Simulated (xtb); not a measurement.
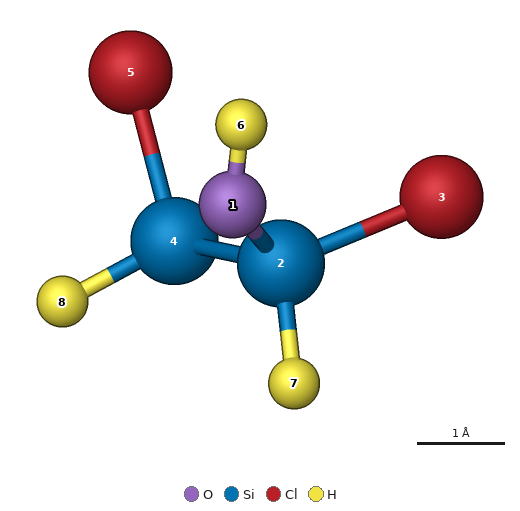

Figure 1. The starting structure (ball-and-stick view, seen at a tilt; atoms are numbered from 1 in the order of the input).

## Si2H3Cl2O: geometry relaxation (part 1 of 3)

- system: Si2H3Cl2O, multiplicity 2
- method: GFN-FF, ALPB solvent hexane (xtb 6.7.1)

## Input file (mol.json)
```
{"schema_name": "qcschema_molecule", "schema_version": 2, "symbols": ["O", "Si", "Cl", "Si", "Cl", "H", "H", "H"], "geometry": [0.12641323, 1.82776389, 2.26448149, 1.27924065, -0.05755917, 0.12950671, 3.02326889, 2.09389402, -2.54577856, -1.35803278, -2.41236768, -1.54199762, -4.42568189, -0.5726626, -2.99020813, -0.69374681, 3.39544289, 1.91533569, 3.20545739, -1.3717503, 1.5813077, -2.44781894, -4.31889347, 0.15340797], "molecular_charge": 0, "molecular_multiplicity": 2}
```

Launched with:
```bash
xtb mol.json --opt --gff --json --alpb hexane > mol.out
```

## Output
```
* xtb version 6.7.1
   ID    Z sym.   atoms
    1    8 O      1
    2   14 Si     2, 4
    3   17 Cl     3, 5
    4    1 H      6-8

           -------------------------------------------------
          |                Calculation Setup                |
           -------------------------------------------------

          program call               : xtb mol.json --opt --gff --json --alpb hexane
          coordinate file            : mol.json
          omp threads                :                     1

          ==================== Thresholds ====================
          CN  :   150.00000
          rep :   500.00000
          disp:  2500.00000
          HB1 :   250.00000
          HB2 :   450.00000

          Pauling EN used:
          Z : 1  EN :  2.20
          Z : 8  EN :  3.44
          Z :14  EN :  1.90
          Z :17  EN :  3.16
          electric field strengths (au): 0.000

           -------------------------------------------------
          |           Force Field Initialization            |
           -------------------------------------------------

          distances ...
          ----------------------------------------
          generating topology and atomic info file ...
          pair mat ...
          computing topology distances matrix with Floyd-Warshall algo ...
          making topology EEQ charges ...
          #fragments for EEQ constrain: 1
          ----------------------------------------
          generating topology and atomic info file ...
          pair mat ...
          computing topology distances matrix with Floyd-Warshall algo ...
          making topology EEQ charges ...
          #fragments for EEQ constrain: 1
          rings ...
          # BATM   22
          # H in HB   3

  atom   neighbors  erfCN metchar sp-hybrid imet pi  qest     coordinates
    1  O       2    1.92   0.00         3    0    0  -0.441    0.126413    1.827764    2.264481
    2  Si      4    3.48   0.02         3    0    0   0.278    1.279241   -0.057559    0.129507
    3  Cl      1    0.98   0.00         0    0    0  -0.135    3.023269    2.093894   -2.545779
    4  Si      3    2.77   0.03         3    0    0   0.110   -1.358033   -2.412368   -1.541998
    5  Cl      1    0.98   0.00         0    0    0  -0.119   -4.425682   -0.572663   -2.990208
    6  H       1    0.98   0.00         0    0    0   0.246   -0.693747    3.395443    1.915336
    7  H       1    0.96   0.01         0    0    0   0.021    3.205457   -1.371750    1.581308
    8  H       1    0.96   0.01         0    0    0   0.038   -2.447819   -4.318893    0.153408

          #atoms :   8
          #bonds :   7
          #angl  :   10
          #tors  :   8
          #nmol  :   1
          #optfrag :   1
           -------------------------------------------------
          |                   G F N - F F                   |
          |          A general generic force-field          |
          |                  Version 1.0.3                  |
           -------------------------------------------------
      * Solvation model:               ALPB
        Solvent                        hexane
        Parameter file                 internal GFN-FF/ALPB
        Dielectric constant                1.8800E+00
        Reference state                gsolv [1 M gas/solution]
        Free energy shift                  4.1595E-03 Eh       2.6101E+00 kcal/mol
        Temperature                        2.9815E+02 K
        Density                            6.6000E-01 kg/L
        Solvent mass                       8.6180E+01 g/mol
        Interaction kernel             P16
        Born radius scaling (c1)           1.4775E+00
        Born radii integrator          GBOBC
        Born offset                        0.0000E+00 a0       0.0000E+00 AA
        H-bond correction              false
        Ion screening                  false
        Surface tension                    1.0000E-05 Eh       1.5569E+01 dyn/cm
        Grid points                               230 per atom
          Number of HB bonds (bound hydrogen)     126
          Number of HB bonds (unbound hydrogen)   36
          Number of XB bonds                      0

 E+G (total)                   0 d,  0 h,  0 min,  0.000 sec
 distance/D3 list               ...        0 min,  0.000 sec (  0.506%)
 non bonded repulsion           ...        0 min,  0.000 sec (  4.156%)
 dCN                            ...        0 min,  0.000 sec (  1.744%)
 EEQ energy and q               ...        0 min,  0.000 sec (  4.635%)
 D3                             ...        0 min,  0.000 sec (  5.030%)
 EEQ gradient                   ...        0 min,  0.000 sec ( 12.192%)
 bonds                          ...        0 min,  0.000 sec (  4.460%)
 bend and torsion               ...        0 min,  0.000 sec (  4.747%)
 bonded ATM                     ...        0 min,  0.000 sec (  2.458%)
 HB/XB (incl list setup)        ...        0 min,  0.000 sec ( 12.653%)
 GBSA                           ...        0 min,  0.000 sec ( 54.539%)

         :::::::::::::::::::::::::::::::::::::::::::::::::::::
         ::                     SUMMARY                     ::
         :::::::::::::::::::::::::::::::::::::::::::::::::::::
         :: total energy              -0.629081464428 Eh    ::
         :: total w/o Gsolv           -0.624674015655 Eh    ::
         :: total w/o Gsasa/hb        -0.625795846300 Eh    ::
         :: gradient norm              0.083792339720 Eh/a0 ::
         ::.................................................::
         :: bond energy               -0.630351504946 Eh    ::
         :: angle energy               0.028311021467 Eh    ::
         :: torsion energy             0.000153264800 Eh    ::
         :: repulsion energy           0.063444025548 Eh    ::
         :: electrostat energy        -0.080154672288 Eh    ::
         :: dispersion energy         -0.005521037043 Eh    ::
         :: HB energy                 -0.000001305999 Eh    ::
         :: XB energy                  0.000000000000 Eh    ::
         :: bonded atm energy         -0.000553807195 Eh    ::
         :: external energy            0.000000000000 Eh    ::
         :: -> Gsolv                  -0.004407448773 Eh    ::
         ::    -> Gborn               -0.001121830645 Eh    ::
         ::    -> Gsasa               -0.007445106832 Eh    ::
         ::    -> Ghb                  0.000000000000 Eh    ::
         ::    -> Gshift               0.004159488704 Eh    ::
         :: add. restraining           0.000000000000 Eh    ::
         :: total charge               0.000000000000 e     ::
         :::::::::::::::::::::::::::::::::::::::::::::::::::::

      -----------------------------------------------------------
     |                   =====================                   |
     |                        A N C O P T                        |
     |                   =====================                   |
     |               Approximate Normal Coordinate               |
     |                Rational Function Optimizer                |
      -----------------------------------------------------------
      -----------------------------------------------------------
     |                   =====================                   |
     |                        A N C O P T                        |
     |                   =====================                   |
     |               Approximate Normal Coordinate               |
     |                Rational Function Optimizer                |
      -----------------------------------------------------------

          ...................................................
          :                      SETUP                      :
          :.................................................:
          :   optimization level            normal          :
          :   max. optcycles                   200          :
          :   ANC micro-cycles                  20          :
          :   degrees of freedom                18          :
          :.................................................:
          :   RF solver                   davidson          :
          :   write xtbopt.log                true          :
          :   linear?                        false          :
          :   energy convergence         0.5000000E-05 Eh   :
          :   grad. convergence          0.1000000E-02 Eh/α :
          :   maxmium RF displ.          1.0000000          :
          :   Hlow (freq-cutoff)         0.1000000E-01      :
          :   Hmax (freq-cutoff)         5.0000000          :
          :   S6 in model hess.         20.0000000          :
          ...................................................

generating ANC from exact Hessian ...
Using GFN-FF Lindh-Hessian
 Shifting diagonal of input Hessian by    9.8234771732241041E-003
 Lowest  eigenvalues of input Hessian
    0.000000    0.000000    0.000000    0.000000    0.000000    0.000000
    0.010000    0.012630    0.015233    0.017927    0.025707    0.028061
    0.038984    0.041538    0.074589    0.103187    0.188496    0.361516
 Highest eigenvalues
    0.429141    0.518498    0.608658    0.777415    1.469332    2.051468

........................................................................
.............................. CYCLE    1 ..............................
........................................................................
     iter. time                 ...        0 min,  0.000 sec
 * total energy  :    -0.6290815 Eh     change        0.0000000E+00 Eh
   gradient norm :     0.0837920 Eh/α   predicted     0.0000000E+00 (   0.00%)
   displ. norm   :     0.5020641 α      lambda       -0.3132686E-01
   maximum displ.:     0.2556942 α      in ANC's #11, #6, #4, ...

........................................................................
.............................. CYCLE    2 ..............................
........................................................................
     iter. time                 ...        0 min,  0.000 sec
 * total energy  :    -0.6508367 Eh     change       -0.2175524E-01 Eh
   gradient norm :     0.0357346 Eh/α   predicted    -0.1961169E-01 (  -9.85%)
   displ. norm   :     0.4442801 α      lambda       -0.9806901E-02
   maximum displ.:     0.2562498 α      in ANC's #4, #6, #9, ...

........................................................................
.............................. CYCLE    3 ..............................
........................................................................
     iter. time                 ...        0 min,  0.000 sec
 * total energy  :    -0.6559596 Eh     change       -0.5122925E-02 Eh
   gradient norm :     0.0396227 Eh/α   predicted    -0.5871311E-02 (  14.61%)
   displ. norm   :     0.1835940 α      lambda       -0.3769243E-02
   maximum displ.:     0.1081561 α      in ANC's #5, #2, #12, ...

........................................................................
.............................. CYCLE    4 ..............................
........................................................................
     iter. time                 ...        0 min,  0.000 sec
 * total energy  :    -0.6581655 Eh     change       -0.2205852E-02 Eh
   gradient norm :     0.0172073 Eh/α   predicted    -0.1948144E-02 ( -11.68%)
   displ. norm   :     0.1660486 α      lambda       -0.1411531E-02
   maximum displ.:     0.1012991 α      in ANC's #4, #2, #6, ...

........................................................................
.............................. CYCLE    5 ..............................
........................................................................
     iter. time                 ...        0 min,  0.000 sec
 * total energy  :    -0.6592244 Eh     change       -0.1058889E-02 Eh
   gradient norm :     0.0096641 Eh/α   predicted    -0.7252227E-03 ( -31.51%)
   displ. norm   :     0.2632364 α      lambda       -0.1240743E-02
   maximum displ.:     0.1581419 α      in ANC's #4, #2, #5, ...

........................................................................
.............................. CYCLE    6 ..............................
........................................................................
     iter. time                 ...        0 min,  0.000 sec
 * total energy  :    -0.6600452 Eh     change       -0.8208145E-03 Eh
   gradient norm :     0.0064205 Eh/α   predicted    -0.6633623E-03 ( -19.18%)
   displ. norm   :     0.1897683 α      lambda       -0.4654057E-03
   maximum displ.:     0.1059621 α      in ANC's #5, #4, #2, ...
```

Time and hardware: the xtb run behind this (8 atoms in its input) took 0.04 s on one thread of Intel Xeon Platinum 8259CL (Skylake/Cascade Lake). The host was shared with other jobs.
